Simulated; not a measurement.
# Cs3Sc: a trial structure relaxed

Where does this trial cell of Cs3Sc go when cell and atoms are let free?

Method: DFT PBE, scalar-relativistic, plane waves, PAW.

### Step 1. Starting point

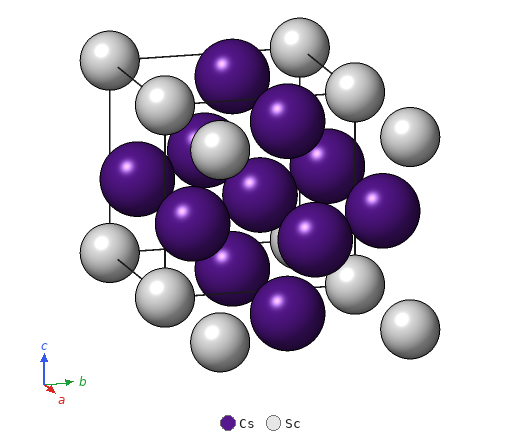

The starting structure, seen slightly off an axis (caesium purple, scandium white). 2×1×1 cells are drawn. Atoms on the faces are drawn again on the opposite ones.

Coordinates:

```cif
data_structure
_symmetry_space_group_name_H-M 'P 1'
_symmetry_Int_Tables_number 1
_cell_length_a 5.6653
_cell_length_b 5.6653
_cell_length_c 5.6653
_cell_angle_alpha 90.000
_cell_angle_beta 90.000
_cell_angle_gamma 90.000
_cell_volume 181.83
loop_
_atom_site_label
_atom_site_type_symbol
_atom_site_fract_x
_atom_site_fract_y
_atom_site_fract_z
_atom_site_occupancy
Cs1 Cs 0.00000 0.50000 0.50000 1
Cs2 Cs 0.50000 0.00000 0.50000 1
Cs3 Cs 0.50000 0.50000 0.00000 1
Sc1 Sc 0.00000 0.00000 0.00000 1
```

Recipe of the guess: random cell by space group and Wyckoff sites (Pm-3m, No. 221). Lengths come from tabulated atomic sizes and are only a guess.

### Step 2. The guess as it stands, on a coarse mesh

File input.yaml:

```yaml
crystal:
  lattice:
    - [5.66531792, 0.0, 0.0]
    - [0.0, 5.66531792, 0.0]
    - [0.0, 0.0, 5.66531792]
  atoms:
    - { symbol: Cs, position: [0.0, 0.5, 0.5] }
    - { symbol: Cs, position: [0.5, 0.0, 0.5] }
    - { symbol: Cs, position: [0.5, 0.5, 0.0] }
    - { symbol: Sc, position: [0.0, 0.0, 0.0] }
basis:
  ecutwfc: 420
kpoints:
  mp_grid: { grid: [4, 4, 4] }
hamiltonian:
  xc: pbe
scf:
  occupations: { method: gaussian, width: 0.1 }
  lower_state_search: "off"
output:
  forces: true
  stress: true
  eigenvalues: true
```

Started as:

```sh
$ dft run input.yaml --threads 1 --pin off --max-ram 2048MiB --backend cpu --events-out ev --progress --plain --runs-dir out
```

Log, shortened:

```text
Warning: RAYON_NUM_THREADS=1 ignored (pool sized by the plan → 1); use --threads N
[...]
Pseudopotentials: kind: paw
Pseudopotential: Cs, paw, valence charge 9, recommended cutoff 420 eV (normal), Cs.paw
Pseudopotential: Sc, paw, valence charge 11, recommended cutoff 420 eV (normal), Sc.paw
Functional definition: PBE
[...]
Crystal: 4 atoms, lattice volume = 181.833 Å³
Basis set: ecut = 420 eV, 3575 PW (Γ), exchange–correlation on 80×80×80 points (8 copies of the dense FFT grid, shifted against one another)
Bands: 23, of which v1, the nominal top of the filled ones, is band 19 counted from 1 (18 counted from 0)
Symmetry: 48 space group operations
Space group: Pm-3m (ITA 221), of the structure as read, at distance tolerance 5.7e-5 Å
[...]
SCF converged after 8 iterations
Free energy (F): -19144.387926 eV
[...]
E sigma→0 (E₀):  -19144.362882 eV
Entropy (-TS):   -0.050087 eV (-12.522 meV/atom)
Fermi energy:    7.233667 eV
[...]
--- Forces (eV/Å), atoms counted from 1 ---
  atom   1  Cs     0.00000000    -0.00000000     0.00000000
  atom   2  Cs     0.00000000    -0.00000000    -0.00000000
  atom   3  Cs     0.00000000    -0.00000000     0.00000000
  atom   4  Sc    -0.00000000    -0.00000000    -0.00000000
[...]
--- Stress (GPa, compression-positive) ---
        3.484115       0.000000       0.000000
        0.000000       3.484115       0.000000
        0.000000       0.000000       3.484115
  P = ⅓ Tr σ = 3.4841 GPa (34.841 kbar)
--- Band table (eV; the first three rows and the last of 10) ---
[... band rows left out ...]
[...]
```

Run time: 4.7 s. Hardware: 1 thread of Arm Neoverse V1, shared host; peak memory 0.4 GiB.

From the probe: pressure 3.5 GPa, largest force 0.00 eV/Å, gap on this mesh none (metal). A guess like this is first relaxed loosely on the coarse mesh.

(Continued in part 2 of 4.)
